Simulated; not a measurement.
# BClHSi2 (SMILES ClB1[Si]=[SiH]1) (doublet): what the fields show

```xyz
5

B    -0.5430   -2.3398   -0.1823
Cl   -1.7955   -3.5413   -0.2793
Si    1.1906   -1.6513   -0.8577
Si    0.0383   -0.7155    0.7492
H    -0.5080    0.1503    1.8618
```

Geometry: PBE-D3(BJ)/def2-SVP.

Level of theory: isolated molecule in a Gaussian basis; Kohn-Sham density functional theory, functional PBE0.

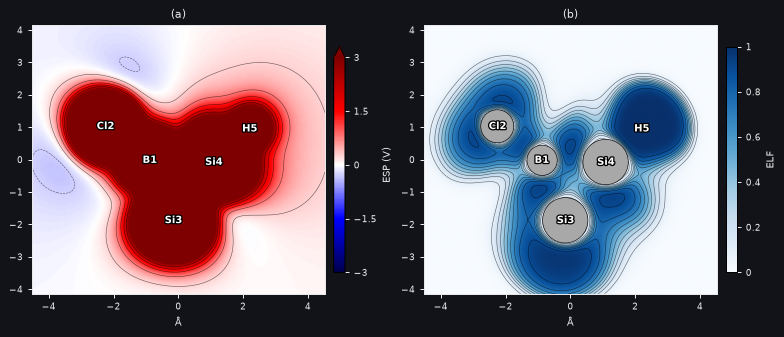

Figure 1. (a) electrostatic potential; (b) ELF on the molecular plane. Grey discs cover the atomic cores in the ELF map.

Question: What do the fields say about this system?

Answer:
- The plane passes through B, Cl, Si and H nuclei.
- B–Cl (1.74 Å): the ELF peaks at about 0.90 between the atoms, as expected for a polar covalent bond.
- Si–B (1.96 Å): the ELF peaks at about 0.85 between the atoms (a shared electron pair).
- Si–Si (2.19 Å): the ELF peaks at about 0.65 between the atoms.
- Si–H (1.51 Å): the ELF climbs to about 1 towards the hydrogen, as it does in any bond to H.
- The ELF also peaks beside Si3 and Cl2, away from the bonds: non-bonding electrons, paired or unpaired.
- In this plane, outside the dense part of the molecule, the potential is most negative (−0.3 V) near Cl2.

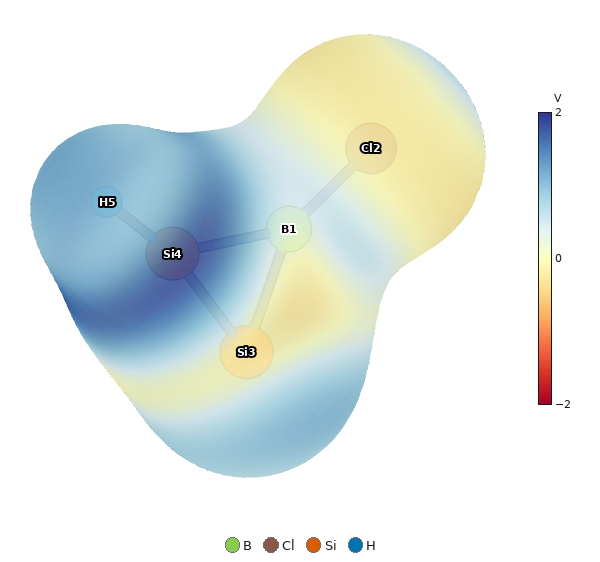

Figure 2. The electrostatic potential painted on the density surface at 0.004 e/bohr³, seen at a tilt; red is negative and blue positive.

Question: Describe the electrostatic potential map.

Answer: The most negative region (about −0.3 V) lies over Cl2 and Si3, the most positive (about +1.8 V, or +42 kcal/mol for a unit charge) over Si4. Cl2 shows a σ-hole: about +0.7 V, or +16 kcal/mol for a unit charge at the tip opposite its bond, against about −0.2 V on its flanks.

Question: How polar is the molecule by this calculation?

Answer: Its dipole moment is 1.42 D.

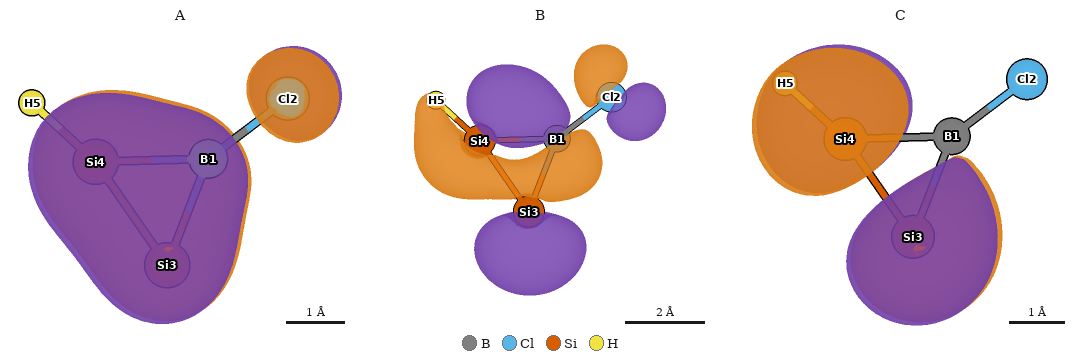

Figure 3. Three frontier orbitals at ±0.08 Å⁻³ᐟ² (orange and purple are the two phases), in no order.

Question: Which picture is the HOMO−1, the HOMO and the LUMO? All are α orbitals.

Answer: A is the HOMO−1 (α) (−6.88 eV). Its weight (Hirshfeld) is mainly on Si4 (about 40 %), Si3 (about 35 %), B1 (about 20 %) and Cl2 (about 10 %); it changes sign across the molecular plane (π type); π-bonding across B1–Si3, B1–Si4 and Si3–Si4; π-antibonding (a node) across B1–Cl2. B is the HOMO (α) (−6.22 eV). Its weight (Hirshfeld) is mainly on Si3 (about 40 %), Si4 (about 25 %), B1 (about 20 %) and Cl2 (about 10 %); it is symmetric in the molecular plane (an in-plane orbital: σ, lone-pair or in-plane π type). C is the LUMO (α) (−1.99 eV). By Hirshfeld shares it lies mainly on Si3 (about 45 %) and Si4 (about 45 %); it changes sign across the molecular plane (π type); π-antibonding (a node) across Si3–Si4.

Question: What is the gap between the highest occupied and lowest empty α orbitals?

Answer: 4.23 eV between the orbital energies.

The run behind this (5 atoms in its input) took 17 s of wall time on one thread of Intel Xeon Platinum 8259CL (Skylake/Cascade Lake). Launch command: `dft run input.yaml --threads 1 --pin off --max-ram 2610MiB --events-out events.jsonl --progress --plain --runs-dir runs`. The host was shared, so the time is rough. The program was a development build.
